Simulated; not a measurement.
# How much does Zn in Cu(111), 2x2 scatter?, part 2 of 2

Wanted: the reflection from a plane of defects, Zn in Cu(111), 2x2, and the resistivity it implies.

unnamed code; plane-wave DFT, PBE, PAW files; ballistic transport by layer matching (Landauer), zero bias; PAW set soft_1 (the session's first sound run).

So far, resistivity per at.% scaled from this dense plane, with the factor 3/4 for isotropic scattering (µΩ cm): step 3 (resistance at ideal sites) 0.376.

## Step 4: Relaxing the neighbours

The neighbours of the defect are let go while the lead's layers stay on their sites, since a lead must repeat to 0.01 Å.

This step: plane-wave DFT, PBE, PAW files; relaxation with the lead's layers held; PAW set soft_1.

input.yaml

```yaml
crystal:
  lattice:
    - [5.1123254594, 0.0, 0.0]
    - [-2.5561627297, 4.4274037203, 0.0]
    - [-1.2780813649, 0.73790062, 22.9580794202]
  atoms:
    - { symbol: Cu, position: [0.0075757576, 0.9924242424, 0.0454545455] }
    - { symbol: Cu, position: [0.0075757576, 0.4924242424, 0.0454545455] }
    - { symbol: Cu, position: [0.5075757576, 0.9924242424, 0.0454545455] }
    - { symbol: Cu, position: [0.5075757576, 0.4924242424, 0.0454545455] }
    - { symbol: Cu, position: [0.1893939394, 0.3106060606, 0.1363636364] }
    - { symbol: Cu, position: [0.1893939394, 0.8106060606, 0.1363636364] }
    - { symbol: Cu, position: [0.6893939394, 0.3106060606, 0.1363636364] }
    - { symbol: Cu, position: [0.6893939394, 0.8106060606, 0.1363636364] }
    - { symbol: Cu, position: [0.3712121212, 0.1287878788, 0.2272727273] }
    - { symbol: Cu, position: [0.3712121212, 0.6287878788, 0.2272727273] }
    - { symbol: Cu, position: [0.8712121212, 0.1287878788, 0.2272727273] }
    - { symbol: Cu, position: [0.8712121212, 0.6287878788, 0.2272727273] }
    - { symbol: Cu, position: [0.053030303, 0.946969697, 0.3181818182] }
    - { symbol: Cu, position: [0.053030303, 0.446969697, 0.3181818182] }
    - { symbol: Cu, position: [0.553030303, 0.946969697, 0.3181818182] }
    - { symbol: Cu, position: [0.553030303, 0.446969697, 0.3181818182] }
    - { symbol: Cu, position: [0.2348484848, 0.2651515152, 0.4090909091] }
    - { symbol: Cu, position: [0.2348484848, 0.7651515152, 0.4090909091] }
    - { symbol: Cu, position: [0.7348484848, 0.2651515152, 0.4090909091] }
    - { symbol: Cu, position: [0.7348484848, 0.7651515152, 0.4090909091] }
    - { symbol: Zn, position: [0.4166666667, 0.0833333333, 0.5] }
    - { symbol: Cu, position: [0.4166666667, 0.5833333333, 0.5] }
    - { symbol: Cu, position: [0.9166666667, 0.0833333333, 0.5] }
    - { symbol: Cu, position: [0.9166666667, 0.5833333333, 0.5] }
    - { symbol: Cu, position: [0.0984848485, 0.9015151515, 0.5909090909] }
    - { symbol: Cu, position: [0.0984848485, 0.4015151515, 0.5909090909] }
    - { symbol: Cu, position: [0.5984848485, 0.9015151515, 0.5909090909] }
    - { symbol: Cu, position: [0.5984848485, 0.4015151515, 0.5909090909] }
    - { symbol: Cu, position: [0.2803030303, 0.2196969697, 0.6818181818] }
    - { symbol: Cu, position: [0.2803030303, 0.7196969697, 0.6818181818] }
    - { symbol: Cu, position: [0.7803030303, 0.2196969697, 0.6818181818] }
    - { symbol: Cu, position: [0.7803030303, 0.7196969697, 0.6818181818] }
    - { symbol: Cu, position: [0.4621212121, 0.0378787879, 0.7727272727] }
    - { symbol: Cu, position: [0.4621212121, 0.5378787879, 0.7727272727] }
    - { symbol: Cu, position: [0.9621212121, 0.0378787879, 0.7727272727] }
    - { symbol: Cu, position: [0.9621212121, 0.5378787879, 0.7727272727] }
    - { symbol: Cu, position: [0.1439393939, 0.8560606061, 0.8636363636] }
    - { symbol: Cu, position: [0.1439393939, 0.3560606061, 0.8636363636] }
    - { symbol: Cu, position: [0.6439393939, 0.8560606061, 0.8636363636] }
    - { symbol: Cu, position: [0.6439393939, 0.3560606061, 0.8636363636] }
    - { symbol: Cu, position: [0.3257575758, 0.1742424242, 0.9545454545] }
    - { symbol: Cu, position: [0.3257575758, 0.6742424242, 0.9545454545] }
    - { symbol: Cu, position: [0.8257575758, 0.1742424242, 0.9545454545] }
    - { symbol: Cu, position: [0.8257575758, 0.6742424242, 0.9545454545] }
kpoints:
  mp_grid: { grid: [5, 5, 1] }
hamiltonian:
  xc: pbe
  pseudopotentials: { kind: paw, paw: { folder: soft_1 } }
scf:
  occupations: { method: fermi_dirac, width: 0.1 }
relax:
  f_tol: 0.03
  max_steps: 40
  constraints:
    - { sites: [0, 1, 2, 3, 4, 5, 6, 7, 8, 9, 10, 11, 32, 33, 34, 35, 36, 37, 38, 39, 40, 41, 42, 43] }
```

Launch:

```console
> dft run input.yaml --threads 4 --pin off --max-ram 15360MiB --backend cpu --events-out ev --progress --plain --runs-dir out
```

Numbers of over 12 decimals in the logs are rounded to 6 here.

The log of the run:

```text
[...]
Crystal: 44 atoms, lattice volume = 519.641 Å³
Basis set: ecut = 420 eV, 10219 PW (Γ), exchange–correlation on 72×72×320 points (8 copies of the dense FFT grid, shifted against one another)
Bands: 498, of which v1, the nominal top of the filled ones, is band 415 counted from 1 (414 counted from 0)
Symmetry: 4 space group operations
[...]
k-points: 9 of 25
[...]
SCF iter   1: F=—  HF=-288249.736560 eV  |F-HF|=—  |Δ(HF+E_count)|=         —  Δρ=2.96e-1  dr2=9.20e2  ethr=3.10e-3  ⟨swp⟩=5.1  Hψ=15999  notcnv=0  defer=68
[...]
SCF iter  14: F=-288202.222434 eV  HF=-288202.222446 eV  |F-HF|=1.15e-5  |Δ(HF+E_count)|=   2.66e-6  Δρ=2.45e-5  dr2=1.13e-5  ethr=2.71e-9  ⟨swp⟩=2.0  Hψ=10615  notcnv=0
SCF 1 converged in 14 iterations: F = -288202.222434 eV  dr2 = 1.13e-5
[...]
relax step   1: F+E_penalty+E_count = -288202.22243403 eV  Δ(F+E_penalty+E_count) = +0.000e0 eV  max|allowed force component| = 9.110e-2 eV/Å  Δτ_max = 0.0000 Å  (14 SCF iters, dr2 threshold 2.25e-5 eV, accepted)
[...]
iter 1 solved again at ethr=1.39e-7 eV; its pass at ethr=3.10e-3 eV (dr2=1.15e-3 eV) is discarded
[...]
SCF iter   8: F=-288202.226325 eV  HF=-288202.226325 eV  |F-HF|=7.79e-8  |Δ(HF+E_count)|=   1.33e-8  Δρ=1.58e-6  dr2=8.22e-8  ethr=1.21e-11  ⟨swp⟩=2.0  Hψ=10662  notcnv=0
SCF 2 converged in 8 iterations: F = -288202.226325 eV  dr2 = 8.22e-8
relax step   2: F+E_penalty+E_count = -288202.22632508 eV  Δ(F+E_penalty+E_count) = -3.891e-3 eV  max|allowed force component| = 5.427e-2 eV/Å  Δτ_max = 0.0067 Å  (8 SCF iters, accepted)
SCF iter   1: F=—  HF=-288202.229648 eV  |F-HF|=—  |Δ(HF+E_count)|=         —  Δρ=9.37e-4  dr2=2.16e-3  ethr=2.86e-6  ⟨swp⟩=4.7  Hψ=9595  notcnv=0  defer=555
[...]
SCF iter   9: F=-288202.228518 eV  HF=-288202.228518 eV  |F-HF|=4.14e-8  |Δ(HF+E_count)|=   4.07e-9  Δρ=7.43e-7  dr2=4.17e-8  ethr=1.21e-11  ⟨swp⟩=3.0  Hψ=10358  notcnv=0
SCF 3 converged in 9 iterations: F = -288202.228518 eV  dr2 = 4.17e-8
relax step   3: F+E_penalty+E_count = -288202.22851841 eV  Δ(F+E_penalty+E_count) = -2.193e-3 eV  max|allowed force component| = 4.255e-3 eV/Å  Δτ_max = 0.0100 Å  (9 SCF iters, accepted)
SCF converged after 9 iterations
Free energy (F): -288202.228518 eV
[...]
Internal energy: -288201.723364 eV  (E = F + TS)
E sigma→0 (E₀):  -288201.975941 eV
Entropy (-TS):   -0.505154 eV (-11.481 meV/atom)
Fermi energy:    16.279330 eV
[...]
--- Forces (eV/Å), atoms counted from 1 ---
  atom   1  Cu     0.00125765     0.00123105     0.00042970
  atom   2  Cu     0.00097526    -0.00056307    -0.00557243
  atom   3  Cu    -0.00132441     0.00076465     0.00245795
  atom   4  Cu    -0.00043729    -0.00170468     0.00042970
  atom   5  Cu    -0.00110028     0.00063525     0.00416163
  atom   6  Cu    -0.00136463    -0.00217891     0.00098944
  atom   7  Cu     0.00120468     0.00227126     0.00098944
  atom   8  Cu     0.00106370    -0.00061413    -0.00351217
  atom   9  Cu     0.00098103    -0.00056640    -0.03798856
  atom  10  Cu     0.00778381     0.00415210    -0.03239655
  atom  11  Cu     0.00029609    -0.00881703    -0.03239655
  atom  12  Cu    -0.00856443     0.00494468    -0.03081658
  atom  13  Cu    -0.00009925    -0.00026630     0.00073244
  atom  14  Cu     0.00012195    -0.00007041    -0.00425475
  atom  15  Cu     0.00060616    -0.00034996     0.00077049
  atom  16  Cu     0.00018100     0.00021910     0.00073244
  atom  17  Cu     0.00029560    -0.00017066    -0.00058535
  atom  18  Cu    -0.00000827     0.00050260    -0.00071520
  atom  19  Cu    -0.00043940    -0.00024414    -0.00071520
  atom  20  Cu     0.00003276    -0.00001892     0.00361256
  atom  21  Zn     0.00000000     0.00000000     0.00000000
  atom  22  Cu     0.00000000     0.00000000     0.00000000
  atom  23  Cu     0.00000000     0.00000000     0.00000000
  atom  24  Cu     0.00000000     0.00000000     0.00000000
  atom  25  Cu     0.00043940     0.00024414     0.00071520
  atom  26  Cu    -0.00003276     0.00001892    -0.00361256
  atom  27  Cu    -0.00029560     0.00017066     0.00058535
  atom  28  Cu     0.00000827    -0.00050260     0.00071520
  atom  29  Cu    -0.00060616     0.00034996    -0.00077049
  atom  30  Cu    -0.00018100    -0.00021910    -0.00073244
  atom  31  Cu     0.00009925     0.00026630    -0.00073244
  atom  32  Cu    -0.00012195     0.00007041     0.00425475
  atom  33  Cu    -0.00098103     0.00056640     0.03798856
  atom  34  Cu    -0.00778381    -0.00415210     0.03239655
  atom  35  Cu    -0.00029609     0.00881703     0.03239655
  atom  36  Cu     0.00856443    -0.00494468     0.03081658
  atom  37  Cu    -0.00120468    -0.00227126    -0.00098944
  atom  38  Cu    -0.00106370     0.00061413     0.00351217
  atom  39  Cu     0.00110028    -0.00063525    -0.00416163
  atom  40  Cu     0.00136463     0.00217891    -0.00098944
  atom  41  Cu     0.00132441    -0.00076465    -0.00245795
  atom  42  Cu     0.00043729     0.00170468    -0.00042970
  atom  43  Cu    -0.00125765    -0.00123105    -0.00042970
  atom  44  Cu    -0.00097526     0.00056307     0.00557243
  max |Σ_I F_I| component: 8.67e-19 eV/Å
--- Relaxed structure (3 steps of the walk, 3 accepted, 0 SCFs on fresh bases) ---
  F+E_penalty+E_count = -288202.22851841 eV   max|allowed force component| = 4.255e-3 eV/Å
  atoms:
    - { symbol: Cu, position: [0.00757576, 0.992424, 0.0454545455] }
    - { symbol: Cu, position: [0.00757576, 0.492424, 0.045455] }
    - { symbol: Cu, position: [0.507576, 0.992424, 0.0454545455] }
    - { symbol: Cu, position: [0.507576, 0.492424, 0.0454545455] }
    - { symbol: Cu, position: [0.189394, 0.310606, 0.136364] }
    - { symbol: Cu, position: [0.189394, 0.810606, 0.1363636364] }
    - { symbol: Cu, position: [0.689394, 0.310606, 0.1363636364] }
    - { symbol: Cu, position: [0.689394, 0.810606, 0.136364] }
    - { symbol: Cu, position: [0.371212, 0.128788, 0.2272727273] }
    - { symbol: Cu, position: [0.371212, 0.628788, 0.2272727273] }
    - { symbol: Cu, position: [0.871212, 0.128788, 0.2272727273] }
    - { symbol: Cu, position: [0.871212, 0.628788, 0.2272727273] }
    - { symbol: Cu, position: [0.053080, 0.947000, 0.317916] }
    - { symbol: Cu, position: [0.052995, 0.447005, 0.317663] }
    - { symbol: Cu, position: [0.553052, 0.946948, 0.317926] }
    - { symbol: Cu, position: [0.553000, 0.446920, 0.317916] }
    - { symbol: Cu, position: [0.234044, 0.265956, 0.408414] }
    - { symbol: Cu, position: [0.234081, 0.763944, 0.408416] }
    - { symbol: Cu, position: [0.736056, 0.265919, 0.408416] }
    - { symbol: Cu, position: [0.734808, 0.765192, 0.408790] }
    - { symbol: Zn, position: [0.416667, 0.083333, 0.5] }
    - { symbol: Cu, position: [0.416667, 0.583333, 0.5] }
    - { symbol: Cu, position: [0.916667, 0.083333, 0.5] }
    - { symbol: Cu, position: [0.916667, 0.583333, 0.5] }
    - { symbol: Cu, position: [0.097278, 0.900748, 0.591584] }
    - { symbol: Cu, position: [0.098525, 0.401475, 0.591210] }
    - { symbol: Cu, position: [0.599289, 0.900711, 0.591586] }
    - { symbol: Cu, position: [0.599252, 0.402722, 0.591584] }
    - { symbol: Cu, position: [0.280281, 0.219719, 0.682074] }
    - { symbol: Cu, position: [0.280333, 0.719747, 0.682084] }
    - { symbol: Cu, position: [0.780253, 0.219667, 0.682084] }
    - { symbol: Cu, position: [0.780339, 0.719661, 0.682337] }
    - { symbol: Cu, position: [0.462121, 0.037879, 0.7727272727] }
    - { symbol: Cu, position: [0.462121, 0.537879, 0.772727] }
    - { symbol: Cu, position: [0.962121, 0.037879, 0.772727] }
    - { symbol: Cu, position: [0.962121, 0.537879, 0.772727] }
    - { symbol: Cu, position: [0.143939, 0.856061, 0.8636363636] }
    - { symbol: Cu, position: [0.143939, 0.356061, 0.8636363636] }
    - { symbol: Cu, position: [0.643939, 0.856061, 0.8636363636] }
    - { symbol: Cu, position: [0.643939, 0.356061, 0.8636363636] }
    - { symbol: Cu, position: [0.325758, 0.174242, 0.9545454545] }
    - { symbol: Cu, position: [0.325758, 0.674242, 0.954545] }
    - { symbol: Cu, position: [0.825758, 0.174242, 0.954545] }
    - { symbol: Cu, position: [0.825758, 0.674242, 0.954545] }
```

It took 3.4 min on 4 threads of Intel Xeon Platinum 8259CL at 2.50GHz (Skylake/Cascade Lake), shared host; peak memory 5.2 GiB; 13 min of CPU time.

The steps of the relaxation:

| step | energy less that of the first step (eV) | largest force component (eV/Å) |
| --- | --- | --- |
| 1 | 0.0000 | 0.0911 |
| 2 | -0.0039 | 0.0543 |
| 3 | -0.0061 | 0.0043 |

Forces are held to the 4 operations that the run works with; a distortion that breaks them can't arise in this run.

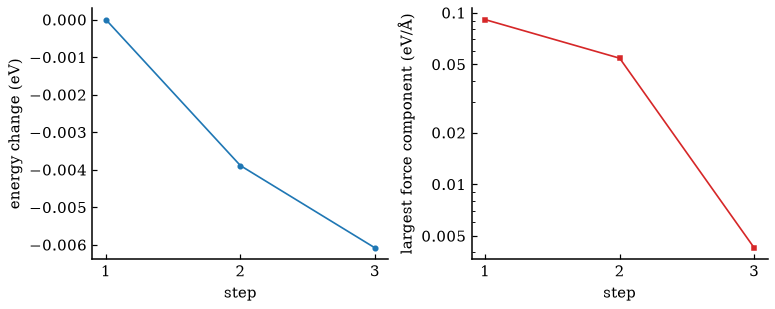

Energy and largest force along the relaxation.

The atoms that moved most (Å):

| atom | dx | dy | dz | length |
| --- | --- | --- | --- | --- |
| Cu27 | 0.005 | -0.003 | 0.016 | 0.017 |
| Cu17 | -0.005 | 0.003 | -0.016 | 0.017 |
| Cu28 | 0.000 | 0.006 | 0.016 | 0.017 |
| Cu25 | -0.005 | -0.003 | 0.016 | 0.017 |
| Cu18 | 0.000 | -0.006 | -0.016 | 0.017 |
| Cu19 | 0.005 | 0.003 | -0.016 | 0.017 |
| Cu32 | 0.000 | 0.000 | 0.012 | 0.012 |
| Cu14 | 0.000 | 0.000 | -0.012 | 0.012 |

Numbers from this step:

```yaml
free_energy: -288202.2285 eV
energy_at_zero_smearing: -288201.9759 eV
```

The largest force component on a free atom ends at 0.0043 eV/Å, under the tolerance of 0.03, after 3 steps.

## Step 5: Transmission after relaxation, relaxed yes

The transmission is solved again on the relaxed atoms.

This step: plane-wave DFT, PBE, PAW files; ballistic transport by layer matching (Landauer), zero bias; PAW set soft_1.

input.yaml

```yaml
crystal:
  lattice:
    - [5.1123254594, 0.0, 0.0]
    - [-2.5561627297, 4.4274037203, 0.0]
    - [-1.2780813649, 0.73790062, 22.9580794202]
  atoms:
    - { symbol: Cu, position: [0.0075757576, 0.9924242424, 0.0454545455] }
    - { symbol: Cu, position: [0.0075757576, 0.4924242424, 0.0454545455] }
    - { symbol: Cu, position: [0.5075757576, 0.9924242424, 0.0454545455] }
    - { symbol: Cu, position: [0.5075757576, 0.4924242424, 0.0454545455] }
    - { symbol: Cu, position: [0.1893939394, 0.3106060606, 0.1363636364] }
    - { symbol: Cu, position: [0.1893939394, 0.8106060606, 0.1363636364] }
    - { symbol: Cu, position: [0.6893939394, 0.3106060606, 0.1363636364] }
    - { symbol: Cu, position: [0.6893939394, 0.8106060606, 0.1363636364] }
    - { symbol: Cu, position: [0.3712121212, 0.1287878788, 0.2272727273] }
    - { symbol: Cu, position: [0.3712121212, 0.6287878788, 0.2272727273] }
    - { symbol: Cu, position: [0.8712121212, 0.1287878788, 0.2272727273] }
    - { symbol: Cu, position: [0.8712121212, 0.6287878788, 0.2272727273] }
    - { symbol: Cu, position: [0.053079945, 0.9469995595, 0.3179160566] }
    - { symbol: Cu, position: [0.0529945541, 0.4470054459, 0.3176625523] }
    - { symbol: Cu, position: [0.5530522525, 0.9469477475, 0.3179261584] }
    - { symbol: Cu, position: [0.5530004405, 0.446920055, 0.3179160566] }
    - { symbol: Cu, position: [0.2340440621, 0.2659559379, 0.4084136298] }
    - { symbol: Cu, position: [0.2340813378, 0.7639443537, 0.4084156508] }
    - { symbol: Cu, position: [0.7360556463, 0.2659186622, 0.4084156508] }
    - { symbol: Cu, position: [0.734807998, 0.765192002, 0.4087903935] }
    - { symbol: Zn, position: [0.4166666667, 0.0833333333, 0.5] }
    - { symbol: Cu, position: [0.4166666667, 0.5833333333, 0.5] }
    - { symbol: Cu, position: [0.9166666667, 0.0833333333, 0.5] }
    - { symbol: Cu, position: [0.9166666667, 0.5833333333, 0.5] }
    - { symbol: Cu, position: [0.097277687, 0.9007480045, 0.5915843492] }
    - { symbol: Cu, position: [0.0985253353, 0.4014746647, 0.5912096065] }
    - { symbol: Cu, position: [0.5992892712, 0.9007107288, 0.5915863702] }
    - { symbol: Cu, position: [0.5992519955, 0.402722313, 0.5915843492] }
    - { symbol: Cu, position: [0.2802810808, 0.2197189192, 0.6820738416] }
    - { symbol: Cu, position: [0.2803328928, 0.7197466116, 0.6820839434] }
    - { symbol: Cu, position: [0.7802533884, 0.2196671072, 0.6820839434] }
    - { symbol: Cu, position: [0.7803387793, 0.7196612207, 0.6823374477] }
    - { symbol: Cu, position: [0.4621212121, 0.0378787879, 0.7727272727] }
    - { symbol: Cu, position: [0.4621212121, 0.5378787879, 0.7727272727] }
    - { symbol: Cu, position: [0.9621212121, 0.0378787879, 0.7727272727] }
    - { symbol: Cu, position: [0.9621212121, 0.5378787879, 0.7727272727] }
    - { symbol: Cu, position: [0.1439393939, 0.8560606061, 0.8636363636] }
    - { symbol: Cu, position: [0.1439393939, 0.3560606061, 0.8636363636] }
    - { symbol: Cu, position: [0.6439393939, 0.8560606061, 0.8636363636] }
    - { symbol: Cu, position: [0.6439393939, 0.3560606061, 0.8636363636] }
    - { symbol: Cu, position: [0.3257575758, 0.1742424242, 0.9545454545] }
    - { symbol: Cu, position: [0.3257575758, 0.6742424242, 0.9545454545] }
    - { symbol: Cu, position: [0.8257575758, 0.1742424242, 0.9545454545] }
    - { symbol: Cu, position: [0.8257575758, 0.6742424242, 0.9545454545] }
kpoints:
  mp_grid: { grid: [5, 5, 1] }
hamiltonian:
  xc: pbe
  pseudopotentials: { kind: paw, paw: { folder: soft_1 } }
scf:
  occupations: { method: fermi_dirac, width: 0.1 }
output:
  transmission:
    leads: [[0, 4]]
    kmesh: [10, 10]
    e_range: [-0.05, 0.05]
    de: 0.05
  write_potential: true
  write_density: true
  volumetric_format: npy
```

The log of the run:

```text
[...]
Crystal: 44 atoms, lattice volume = 519.641 Å³
Basis set: ecut = 420 eV, 10219 PW (Γ)
Bands: 498, of which v1, the nominal top of the filled ones, is band 415 counted from 1 (414 counted from 0)
Symmetry: 4 space group operations
[...]
k-points: 9 of 25
[...]
SCF iter   1: F=—  HF=-288249.732063 eV  |F-HF|=—  |Δ(HF+E_count)|=         —  Δρ=2.96e-1  dr2=9.19e2  ethr=3.10e-3  ⟨swp⟩=5.2  Hψ=16023  notcnv=0  defer=52
[...]
SCF iter  17: F=-288202.228462 eV  HF=-288202.228462 eV  |F-HF|=9.84e-9  |Δ(HF+E_count)|=   1.81e-8  Δρ=1.61e-6  dr2=1.95e-8  ethr=1.21e-11  ⟨swp⟩=6.9  Hψ=16727  notcnv=0
SCF 1 converged in 17 iterations: F = -288202.228462 eV  dr2 = 1.95e-8
[...]
transmission: 104 of 1023 steps passed
transmission: 208 of 1023 steps passed
[...]
transmission: 1023 of 1023 steps passed
SCF converged after 17 iterations
Free energy (F): -288202.228462 eV
[...]
Internal energy: -288201.723307 eV  (E = F + TS)
E sigma→0 (E₀):  -288201.975884 eV
Entropy (-TS):   -0.505155 eV (-11.481 meV/atom)
Fermi energy:    16.279332 eV
[...]
--- Band table (eV; the first three rows and the last of 9) ---
  k-point 0: bands = [... 411 lower, 16.4430, 16.4619, 16.7391, 16.7886, 16.8346, 16.8469, 17.0489, 17.0796, ... 79 higher]
  k-point 1: bands = [... 411 lower, 15.9646, 16.0499, 16.1217, 16.2132, 16.2296, 16.2717, 16.3939, 16.5352, ... 79 higher]
  k-point 2: bands = [... 411 lower, 16.0414, 16.0789, 16.1552, 16.2227, 16.3264, 16.5924, 16.6310, 16.6828, ... 79 higher]
  k-point 8: bands = [... 411 lower, 16.0654, 16.0760, 16.1149, 16.1243, 16.3393, 16.3459, 16.4879, 16.4964, ... 79 higher]
--- Transmission ---
  basis      : 199 plane waves across, 33 finite elements along
  points     : 31, standing for a mesh of 10 x 10
[...]
channels       : 3.210000e0 a spin
[...]
junction   : crystal 0 to crystal 0, 0.70 to 21.57 Å
    transmission   : 3.097373e0 a spin
[...]
```

Elapsed: 4.5 min, on 4 threads; peak memory 5.1 GiB.

Numbers from this step:

- transmission per spin nearest the Fermi level: 3.097
- open channels per spin nearest the Fermi level: 3.21
- step of the lead's potential: 1.7 meV

Per spin. The transmission, zone mean by energy, zero at the Fermi level:

| energy (eV) | transmission, zone mean |
| --- | --- |
| -0.0500 | 3.07 |
| 0.0000 | 3.10 |
| 0.0500 | 3.11 |

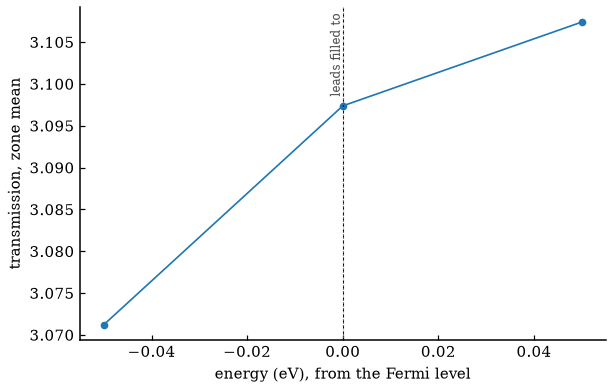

Transmission, zone mean against energy.

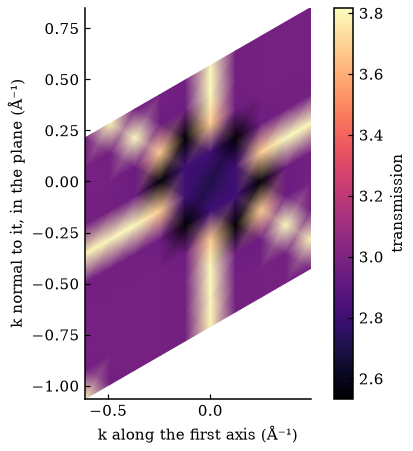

Transmission over k1 and k2. At 0.0000 eV from the Fermi level.

Over the solved energies the transmission per spin lies between 3.07 and 3.11, out of 3.21 channels of the lead on average (up to 3.21).

## Step 6: Resistance after relaxation

This step: plane-wave DFT, PBE, PAW files; ballistic transport by layer matching (Landauer), zero bias; area resistance of the defect plane and resistivity an atomic per cent; PAW set soft_1.

Numbers from this step:

- area resistance: 0.03473 fΩ m²
- T over the leads' mean channel count: 0.9632
- resistivity per at.% scaled from this dense plane, with the factor 3/4 for isotropic scattering: 0.4993 µΩ cm

Averaged over the energies near the Fermi level, 96.3 % of the channels pass, which makes 0.0347 fΩ m², against 0.0261 on ideal sites.

## Step 7: Summary of results

| Item | Value |
| --- | --- |
| share of channels that pass, rigid | 0.973 |
| area resistance, rigid | 0.0261 fΩ m² |
| resistivity per at.% from the area resistance, times 3/4, rigid | 0.376 µΩ cm |
| share of channels that pass, relaxed | 0.963 |
| area resistance, relaxed | 0.0347 fΩ m² |
| resistivity per at.% from the area resistance, times 3/4, relaxed | 0.499 µΩ cm |

In words: The plane of defects adds 0.035 fΩ m². Scaled to one atomic per cent that is 0.67 µΩ cm as it stands and 0.50 with the factor 3/4 for isotropic scattering on a spherical Fermi surface. These are rough estimates of the dilute value, not bounds. One Zn in each 2x2 cell reflects 3.7 % of the lead's channels. The relaxed cell differs by 33 % in resistance; between the two runs the lead's own channel count goes from 3.15 to 3.21, so sampling may have a part in it. The defects form a dense periodic sheet that scatters coherently, unlike a dilute random alloy. T and N are means over the solved energies nearest the Fermi level.

[Logs are printed without paths, hosts, clocks, repeated set-up lines and the standing remarks that a program may print on its own settings, such as how far it seeks lower states.]

[Hosts, paths, dates, database ids (printed as entryN), source tags and the programs' standing remarks are cut or masked in the printed files.]
